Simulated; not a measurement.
## CH8OSSi: geometry relaxation

The run: geometry relaxation of CH8OSSi. Method and program: RKS LDA/def2-SVP.

The input holds or restrains some coordinates. It belongs to a series of runs on one base structure; here: pulled along the bonds that form and break, towards end A. Figures and captions count atoms from 1; the log counts them from 0 in places.

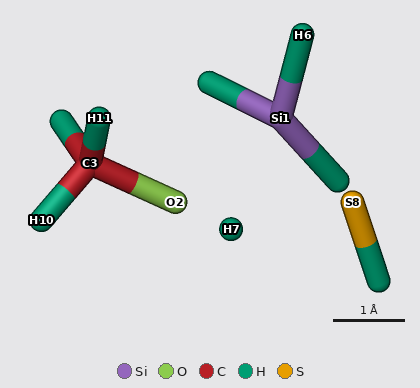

Figure 1. The starting structure (stick view, seen at a tilt; atoms are numbered from 1 in the order of the input).

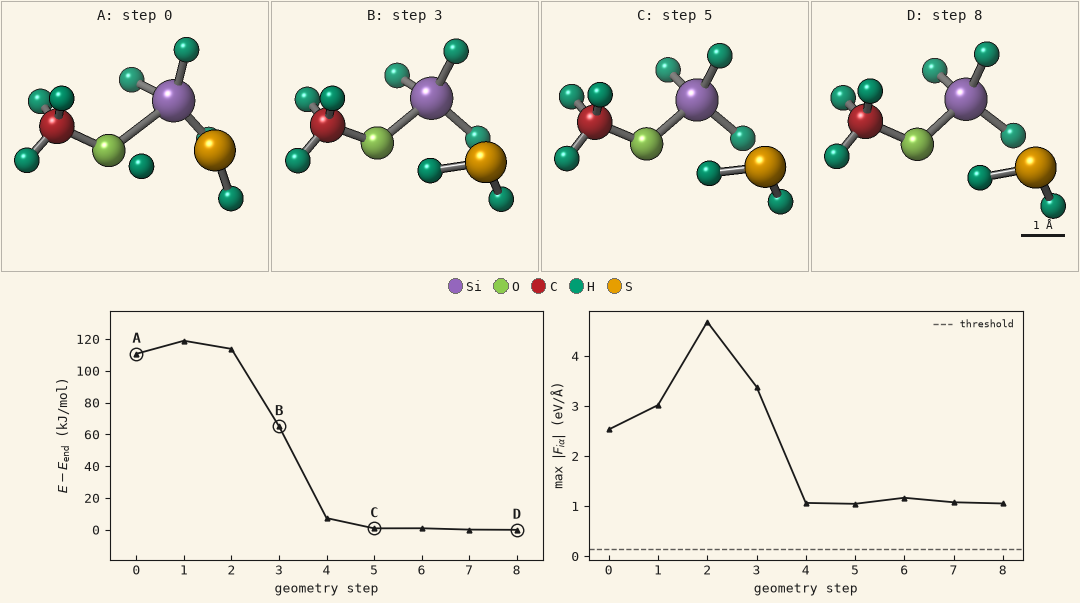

Figure 2. Frames of the restrained relaxation (ball-and-stick view, seen at a tilt) above the curves, on which the letters mark them (the first geometry is step 0 here and step 1 in the log).

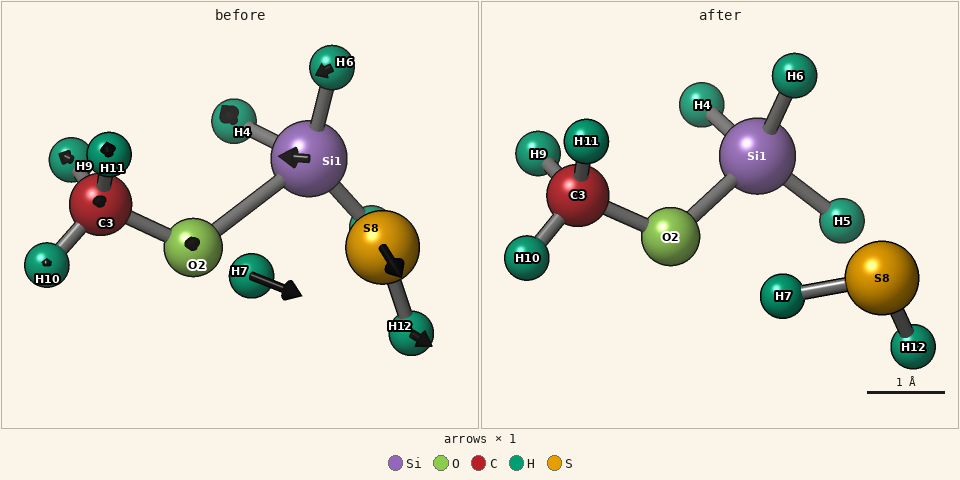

Figure 3. Before (left) and after (right) the restrained relaxation, at one scale (ball-and-stick view, seen at a tilt). The black arrows give the displacements, at true length. Over 8 geometry steps the energy falls by 110.8 kJ/mol. Largest force component: 2.5 eV/Å at the start, 1.1 eV/Å at the end. The atom that moves furthest after the best rigid fit is H7 (0.83 Å). Largest moves by element: H 0.83 Å, S 0.63 Å, Si 0.44 Å, O 0.22 Å, C 0.18 Å. Distances before and after: H7–S8 1.791 → 1.364 Å, Si1–O2 2.066 → 1.729 Å, Si1–H6 1.454 → 1.505 Å, Si1–H5 1.450 → 1.495 Å. New bonds form: H7–S8 (1.79 → 1.36 Å). Among the angles that change: H5–Si1–H6 132.9° → 112.4°, O2–Si1–H4 86.9° → 106.3°, H4–Si1–H5 103.2° → 110.4°. (Atoms are counted from 1 in the order of the input.)

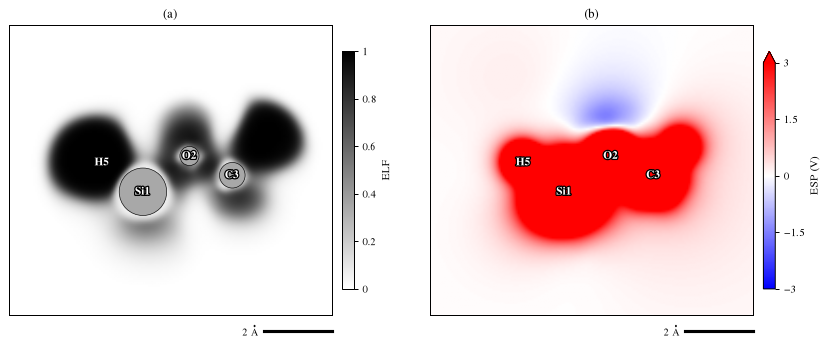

Figure 4. (a) ELF; (b) molecular electrostatic potential on the plane of atoms O2, Si1 and H5. Grey discs, where drawn, cover atomic cores. The section cuts through Si, O, C and H sites. C–O (1.40 Å): the ELF peaks at about 0.90 between the atoms (a shared but strongly polarised pair). Si–O (1.73 Å): the ELF peaks at about 0.90 between the atoms (a polar covalent bond). Si–H (1.50 Å): the ELF climbs to about 1 towards the hydrogen, as it does in any bond to H.

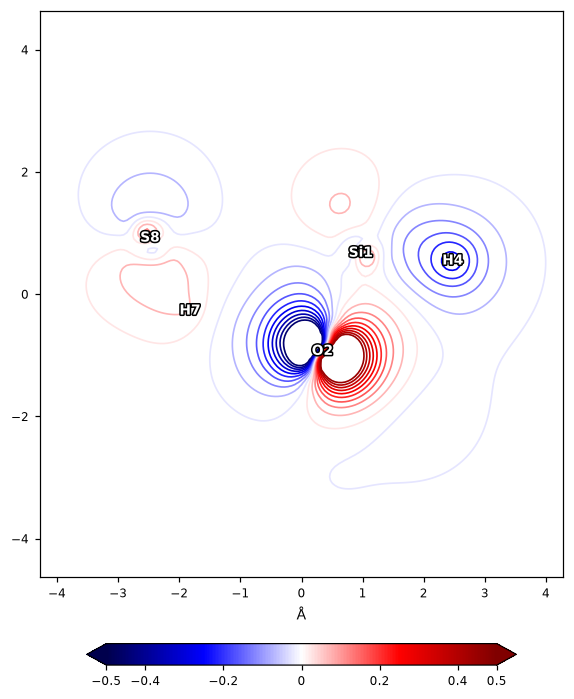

Figure 5. The HOMO−1 on the plane of atoms O2, Si1 and H4 (values in Å⁻³ᐟ²; the overall sign is arbitrary). By Hirshfeld shares it lies mainly on O2 (55 %), C3 (10 %) and Si1 (10 %). Its energy is −6.51 eV.

These pictures come from the run below.

### Input file
```yaml
crystal:
  periodic: [false, false, false]
  atoms:
    - { symbol: Si, position_ang: [-0.1294, 0.9861, 1.0057] }
    - { symbol: O, position_ang: [-0.086, -0.0691, -0.7696] }
    - { symbol: C, position_ang: [-0.9744, -1.119, -1.0002] }
    - { symbol: H, position_ang: [-1.5734, 1.2107, 0.7438] }
    - { symbol: H, position_ang: [0.4677, 2.2706, 0.6967] }
    - { symbol: H, position_ang: [-0.1489, 0.1667, 2.2072] }
    - { symbol: H, position_ang: [1.1258, -0.3916, -0.5439] }
    - { symbol: S, position_ang: [2.2187, 0.073, 0.7964] }
    - { symbol: H, position_ang: [-1.9888, -0.7613, -0.8209] }
    - { symbol: H, position_ang: [-0.8822, -1.4419, -2.0391] }
    - { symbol: H, position_ang: [-0.7758, -1.9671, -0.339] }
    - { symbol: H, position_ang: [2.7466, 1.0429, 0.0629] }
basis:
  gaussian: { orbitals: def2-SVP }
hamiltonian:
  xc: lda
relax:
  f_tol: 0.15
  max_steps: 25
  restrain:
    - { distance: [0, 7], at: 3.46, k: 30.0 }
    - { distance: [6, 1], at: 2.27, k: 30.0 }
    - { distance: [0, 1], at: 1.77, k: 30.0 }
    - { distance: [6, 7], at: 1.36, k: 30.0 }
output:
  orbitals: {}
```

Command:
```bash
dft run input.yaml --threads 2 --pin off --max-ram 3072MiB --backend cpu --events-out ev --progress --plain --runs-dir out
```

### Output
```
The last accepted step is kept in [file] (removed where the run ends without a failure and the disk answers)
Engine: dft, x86_64-unknown-linux-gnu
Functional definition: SPW92
  exchange = slater_x
  correlation = pw_c
1166 factors; their error is unknown
mean field evaluation 1: about -21816.8370 eV, gradient 5.0e1 eV
mean field evaluation 2: about -21797.4165 eV, gradient 1.1e2 eV
mean field evaluation 4: about -21822.6787 eV, gradient 6.2e0 eV
mean field evaluation 8: about -21822.7706 eV, gradient 1.7e-1 eV
mean field evaluation 16: about -21822.7034 eV, gradient 8.5e-5 eV
mean field -21822.70341311 eV, -801.9695584723 hartree, gradient 3.0e-5 eV, S^2 0.000000; 0 other end points of the search recorded, 0 dependent functions left out
the calculation of the forces begins
reference -21822.70344670 eV, -801.9695597066 hartree; 26, 26 occupied and 78, 78 virtual orbitals, 1166 factors
relax step   1: F+E_penalty+E_count = -21822.70341311 eV  Δ(F+E_penalty+E_count) = +0.000e0 eV  max|allowed force component| = 2.532e0 eV/Å  E_restraint = 31.99800992 eV  max|allowed force component, restraints' pulls added| = 3.504e1 eV/Å  Δτ_max = 0.0000 Å  (27 SCF iters, accepted)
  distance Si 0 - S 7 = 2.5281 Å
  distance H 6 - O 1 = 1.2741 Å
  distance Si 0 - O 1 = 2.0657 Å
  distance H 6 - S 7 = 1.7907 Å
these checks for a lower state are left out or cut short: starts, cluster_reference, orbital_swaps, neighbouring_geometries, increment
1166 factors; their error is unknown
mean field -21822.61847753 eV, -801.9664371471 hartree, gradient 1.5e-5 eV, S^2 0.000000; 0 other end points of the search recorded, 0 dependent functions left out
[... from here on the field's lines of each further geometry are left out, up to the last ...]
relax step   2: F+E_penalty+E_count = -21822.61847753 eV  Δ(F+E_penalty+E_count) = +8.494e-2 eV  max|allowed force component| = 3.020e0 eV/Å  E_restraint = 15.04389142 eV  max|allowed force component, restraints' pulls added| = 2.518e1 eV/Å  Δτ_max = 0.1948 Å  (33 SCF iters, accepted)
relax step   3: F+E_penalty+E_count = -21822.67145855 eV  Δ(F+E_penalty+E_count) = -5.298e-2 eV  max|allowed force component| = 4.683e0 eV/Å  E_restraint = 5.24277504 eV  max|allowed force component, restraints' pulls added| = 1.366e1 eV/Å  Δτ_max = 0.1949 Å  (32 SCF iters, accepted)
relax step   4: F+E_penalty+E_count = -21823.17599274 eV  Δ(F+E_penalty+E_count) = -5.045e-1 eV  max|allowed force component| = 3.386e0 eV/Å  E_restraint = 0.59114719 eV  max|allowed force component, restraints' pulls added| = 4.459e0 eV/Å  Δτ_max = 0.1947 Å  (34 SCF iters, accepted)
relax step   5: F+E_penalty+E_count = -21823.77481334 eV  Δ(F+E_penalty+E_count) = -5.988e-1 eV  max|allowed force component| = 1.065e0 eV/Å  E_restraint = 0.02720011 eV  max|allowed force component, restraints' pulls added| = 8.184e-1 eV/Å  Δτ_max = 0.1936 Å  (28 SCF iters, accepted)
relax step   6: F+E_penalty+E_count = -21823.84178149 eV  Δ(F+E_penalty+E_count) = -6.697e-2 eV  max|allowed force component| = 1.047e0 eV/Å  E_restraint = 0.03067422 eV  max|allowed force component, restraints' pulls added| = 4.010e-1 eV/Å  Δτ_max = 0.1765 Å  (27 SCF iters, accepted)
relax step   7: F+E_penalty+E_count = -21823.84132037 eV  Δ(F+E_penalty+E_count) = +4.611e-4 eV  max|allowed force component| = 1.168e0 eV/Å  E_restraint = 0.02495847 eV  max|allowed force component, restraints' pulls added| = 3.078e-1 eV/Å  Δτ_max = 0.1199 Å  (27 SCF iters, accepted)
relax step   8: F+E_penalty+E_count = -21823.85003592 eV  Δ(F+E_penalty+E_count) = -8.716e-3 eV  max|allowed force component| = 1.078e0 eV/Å  E_restraint = 0.02854741 eV  max|allowed force component, restraints' pulls added| = 2.566e-1 eV/Å  Δτ_max = 0.2000 Å  (27 SCF iters, accepted)
the calculation of the forces begins
reference -21823.85158033 eV, -802.0117528393 hartree; 26, 26 occupied and 78, 78 virtual orbitals, 1166 factors
relax step   9: F+E_penalty+E_count = -21823.85154615 eV  Δ(F+E_penalty+E_count) = -1.510e-3 eV  max|allowed force component| = 1.054e0 eV/Å  E_restraint = 0.02608339 eV  max|allowed force component, restraints' pulls added| = 2.873e-2 eV/Å  Δτ_max = 0.0744 Å  (28 SCF iters, accepted)
  distance Si 0 - S 7 = 3.4610 Å
  distance H 6 - O 1 = 2.2635 Å
  distance Si 0 - O 1 = 1.7290 Å
  distance H 6 - S 7 = 1.3637 Å
1166 factors; their error is unknown
mean field evaluation 96: about -21823.8515 eV, gradient 2.3e-5 eV
mean field -21823.85154615 eV, -802.0117515832 hartree, gradient 1.5e-5 eV, S^2 0.000000; 1 other end points of the search recorded, 0 dependent functions left out
the calculation of the forces begins
reference -21823.85158033 eV, -802.0117528393 hartree; 26, 26 occupied and 78, 78 virtual orbitals, 1166 factors
Total energy: -21823.85158033 eV, -802.0117528393 hartree
Atom 0 at    -0.495649     0.908716     0.776430 Å, force     0.120824    -0.656104    -1.013744 eV/Å
Atom 1 at    -0.273899     0.015345    -0.687172 Å, force     0.023922     0.599669     1.054181 eV/Å
Atom 2 at    -1.134619    -1.054954    -0.937267 Å, force     0.025752     0.011960     0.003229 eV/Å
Atom 3 at    -1.945527     1.336885     0.796631 Å, force    -0.001121     0.004354    -0.002988 eV/Å
Atom 4 at     0.400383     2.103860     0.704475 Å, force     0.012680     0.012442    -0.010825 eV/Å
Atom 5 at    -0.226200     0.060661     1.990654 Å, force     0.002482     0.003755     0.001805 eV/Å
Atom 6 at     1.929472    -0.359088    -0.329100 Å, force    -0.269766     0.000809    -0.107392 eV/Å
Atom 7 at     2.823909    -0.063206     0.656841 Å, force     0.094271     0.024708     0.074871 eV/Å
Atom 8 at    -2.212117    -0.761279    -0.867814 Å, force    -0.010651     0.002362    -0.003103 eV/Å
Atom 9 at    -0.957166    -1.432458    -1.968537 Å, force    -0.002104    -0.001432     0.003440 eV/Å
Atom 10 at    -0.976115    -1.910380    -0.233102 Å, force     0.000823    -0.002310    -0.002438 eV/Å
Atom 11 at     3.067429     1.155898     0.097961 Å, force     0.002889    -0.000212     0.002964 eV/Å
Dipole moment:    -0.216936     0.009468    -0.113776 e Å
```

### Trajectory as extended XYZ (Å, eV, eV/Å), 9 frames, from step=1 to step=9
```
12
Properties=species:S:1:pos:R:3:forces:R:3 step=1 energy=-21822.70341
Si   -0.1294    0.9861    1.0057    0.3182  -1.5047  -2.5325
O    -0.0860   -0.0691   -0.7696    1.9300   0.6247   1.5721
C    -0.9744   -1.1190   -1.0002    0.3803   0.4584   0.1915
H    -1.5734    1.2107    0.7438   -0.7463   0.0348  -0.1752
H     0.4677    2.2706    0.6967    0.3178   1.0083   0.2796
H    -0.1489    0.1667    2.2072    0.0426  -0.2436   0.9706
H     1.1258   -0.3916   -0.5439   -1.2621   0.7691   0.5229
S     2.2187    0.0730    0.7964   -0.5743  -1.2102  -0.0598
H    -1.9888   -0.7613   -0.8209   -0.7560   0.1574   0.0701
H    -0.8822   -1.4419   -2.0391   -0.0529  -0.2427  -0.6466
H    -0.7758   -1.9671   -0.3390    0.0435  -0.6631   0.4105
H     2.7466    1.0429    0.0629    0.3593   0.8116  -0.6031
12
Properties=species:S:1:pos:R:3:forces:R:3 step=2 energy=-21822.61848
Si   -0.2675    1.0084    0.9648    2.3971  -2.3793  -2.2075
O    -0.1955    0.0001   -0.7340    2.0971   0.8737   1.7602
C    -0.9818   -1.1160   -0.9979   -0.1826   0.9528   0.6367
H    -1.6100    1.2160    0.7369   -3.0201   0.6700  -0.2358
H     0.4644    2.2744    0.6996    0.0768   0.1591   0.2450
H    -0.1516    0.1702    2.2065    0.0657   0.2206   0.0660
H     1.2995   -0.3993   -0.4559    0.2239   0.9147   1.2316
S     2.3466   -0.0304    0.7242   -1.0201  -1.1236  -0.8706
H    -1.9995   -0.7647   -0.8213   -1.1042  -0.3797  -0.0637
H    -0.8814   -1.4411   -2.0431    0.1115  -0.0080  -0.4325
H    -0.7744   -1.9702   -0.3355    0.1184  -0.4797   0.3047
H     2.7512    1.0526    0.0555    0.2364   0.5793  -0.4342
12
Properties=species:S:1:pos:R:3:forces:R:3 step=3 energy=-21822.67146
Si   -0.3688    1.0152    0.9229    4.1347  -2.6942  -1.8540
O    -0.3078    0.0706   -0.7058    2.3708   0.9889   1.7483
C    -0.9905   -1.1056   -0.9900   -0.5444   1.0111   0.6317
H    -1.6604    1.2288    0.7350   -4.6832   1.1693  -0.1341
H     0.4633    2.2684    0.7020   -0.2307  -0.3723   0.1965
H    -0.1504    0.1761    2.1998   -0.0198   0.4697  -0.5082
H     1.4805   -0.4211   -0.3872    0.4578   0.5842   0.9239
S     2.4485   -0.1058    0.6704   -0.6525  -0.6365  -0.8063
H    -2.0164   -0.7741   -0.8229   -1.3410  -0.8031  -0.1458
H    -0.8788   -1.4376   -2.0437    0.2051   0.2262  -0.1117
H    -0.7720   -1.9722   -0.3328    0.2039  -0.1763   0.2325
H     2.7526    1.0572    0.0522    0.0992   0.2329  -0.1728
12
Properties=species:S:1:pos:R:3:forces:R:3 step=4 energy=-21823.17599
Si   -0.4565    1.0077    0.8708    3.2498  -1.9072  -1.3240
O    -0.3781    0.1373   -0.6735    1.9155   0.1876   1.1868
C    -1.0076   -1.0754   -0.9710   -0.5165   0.7112   0.3025
H    -1.7858    1.2714    0.7481   -3.3864   1.0661   0.2823
H     0.4494    2.2427    0.7061   -0.4423  -0.5516   0.1105
H    -0.1520    0.1952    2.1702   -0.1362   0.4405  -0.7605
H     1.6643   -0.4583   -0.3346   -0.3083   0.0184  -0.0801
S     2.6076   -0.1889    0.6192    0.1436   0.3361  -0.1507
H    -2.0635   -0.8076   -0.8282   -0.9701  -0.7948  -0.1433
H    -0.8686   -1.4186   -2.0321    0.1909   0.4715   0.2382
H    -0.7640   -1.9626   -0.3292    0.1892   0.2737   0.1582
H     2.7548    1.0570    0.0542    0.0707  -0.2516   0.1799
12
Properties=species:S:1:pos:R:3:forces:R:3 step=5 energy=-21823.77481
Si   -0.5077    0.9881    0.8218    0.9259  -0.8330  -1.0655
O    -0.3416    0.1243   -0.6669    0.4555   0.1927   1.0079
C    -1.0457   -1.0498   -0.9531    0.0051   0.1896  -0.0175
H    -1.9187    1.3761    0.8422   -0.8184   0.3072   0.1525
H     0.4001    2.1896    0.7040   -0.1610  -0.1469  -0.0230
H    -0.1682    0.2094    2.0818   -0.0798   0.0116  -0.2604
H     1.7958   -0.5253   -0.3342   -0.3573   0.0010  -0.1991
S     2.7293   -0.2066    0.5982    0.2082   0.3630   0.0419
H    -2.1423   -0.8720   -0.8477   -0.1194  -0.2256  -0.0351
H    -0.8434   -1.3717   -2.0078   -0.0559   0.2236   0.1912
H    -0.7594   -1.9247   -0.3100   -0.0315   0.1899   0.0715
H     2.8017    1.0624    0.0717    0.0286  -0.2730   0.1354
12
Properties=species:S:1:pos:R:3:forces:R:3 step=6 energy=-21823.84178
Si   -0.4764    0.9334    0.7785   -0.0026  -0.6194  -1.0449
O    -0.3165    0.0419   -0.6920    0.0653   0.4506   1.0474
C    -1.1295   -1.0655   -0.9601    0.1531   0.0448   0.0325
H    -1.9158    1.3817    0.8578   -0.0378   0.0112  -0.0007
H     0.4228    2.1237    0.6441    0.0071  -0.0210  -0.0005
H    -0.1633    0.1160    2.0024    0.0156  -0.0319  -0.0229
H     1.8720   -0.4057   -0.2593   -0.2425  -0.0152  -0.1118
S     2.8345   -0.1053    0.6608    0.0469   0.1368  -0.0146
H    -2.2212   -0.8379   -0.8577    0.0488   0.0158   0.0125
H    -0.9498   -1.3934   -2.0108   -0.0448   0.0304   0.0797
H    -0.8984   -1.9399   -0.2966   -0.0448   0.0837  -0.0315
H     2.9415    1.1511    0.1328    0.0357  -0.0856   0.0547
12
Properties=species:S:1:pos:R:3:forces:R:3 step=7 energy=-21823.84132
Si   -0.5030    0.9470    0.7994    0.0922  -0.7434  -1.1683
O    -0.2808    0.0476   -0.6631   -0.0566   0.5779   1.0327
C    -1.0954   -1.0531   -0.9406    0.0582   0.1154   0.0927
H    -1.9565    1.3802    0.8354    0.0834  -0.0267  -0.0040
H     0.3960    2.1364    0.6831    0.0043   0.0341   0.0328
H    -0.2057    0.1122    2.0138   -0.0149   0.0073   0.0406
H     1.9045   -0.4586   -0.3619   -0.1457   0.1119   0.0429
S     2.7839   -0.1184    0.6333    0.0044  -0.0656  -0.0123
H    -2.1856   -0.8136   -0.8614   -0.0019   0.0087  -0.0001
H    -0.9015   -1.3888   -1.9825   -0.0139  -0.0284  -0.0147
H    -0.8922   -1.9182   -0.2604   -0.0107  -0.0111  -0.0107
H     2.9363    1.1273    0.1049    0.0012   0.0199  -0.0315
12
Properties=species:S:1:pos:R:3:forces:R:3 step=8 energy=-21823.85004
Si   -0.5101    0.8925    0.7790    0.1768  -0.3909  -1.0072
O    -0.2699    0.0151   -0.6887   -0.0012   0.5644   1.0784
C    -1.1336   -1.0518   -0.9332   -0.0542  -0.1094  -0.0767
H    -1.9526    1.3486    0.7819    0.0010  -0.0459  -0.0128
H     0.3962    2.0821    0.7284    0.0048  -0.0014  -0.0037
H    -0.2682    0.0502    1.9992    0.0141  -0.0711   0.0153
H     1.9386   -0.3395   -0.3308   -0.2857  -0.0186  -0.1188
S     2.8209   -0.0417    0.6639    0.1518   0.1642   0.0086
H    -2.2119   -0.7563   -0.8630    0.0256  -0.0037   0.0102
H    -0.9650   -1.4374   -1.9636    0.0154   0.0295   0.0042
H    -0.9742   -1.9093   -0.2311   -0.0085   0.0178   0.0128
H     3.1297    1.1474    0.0581   -0.0400  -0.1350   0.0896
12
Properties=species:S:1:pos:R:3:forces:R:3 step=9 energy=-21823.85155
Si   -0.4956    0.9087    0.7764    0.1208  -0.6561  -1.0137
O    -0.2739    0.0153   -0.6872    0.0239   0.5997   1.0542
C    -1.1346   -1.0550   -0.9373    0.0258   0.0120   0.0032
H    -1.9455    1.3369    0.7966   -0.0011   0.0044  -0.0030
H     0.4004    2.1039    0.7045    0.0127   0.0124  -0.0108
H    -0.2262    0.0607    1.9907    0.0025   0.0038   0.0018
H     1.9295   -0.3591   -0.3291   -0.2698   0.0008  -0.1074
S     2.8239   -0.0632    0.6568    0.0943   0.0247   0.0749
H    -2.2121   -0.7613   -0.8678   -0.0107   0.0024  -0.0031
H    -0.9572   -1.4325   -1.9685   -0.0021  -0.0014   0.0034
H    -0.9761   -1.9104   -0.2331    0.0008  -0.0023  -0.0024
H     3.0674    1.1559    0.0980    0.0029  -0.0002   0.0030
```

### Summary

- outcome: converged under the restraints of the input
- total energy: −21823.8516 eV
- mean-field energy: −21823.8516 eV
- largest force (length of the vector) at the end, held atoms and coordinates included: 1.214 eV/Å
- hardware: 2 threads of AMD EPYC (Zen 5), 16 GiB of memory available, shared host
- wall time: 4.9 s (CPU time 9.1 s)
- peak memory: 0.17 GiB
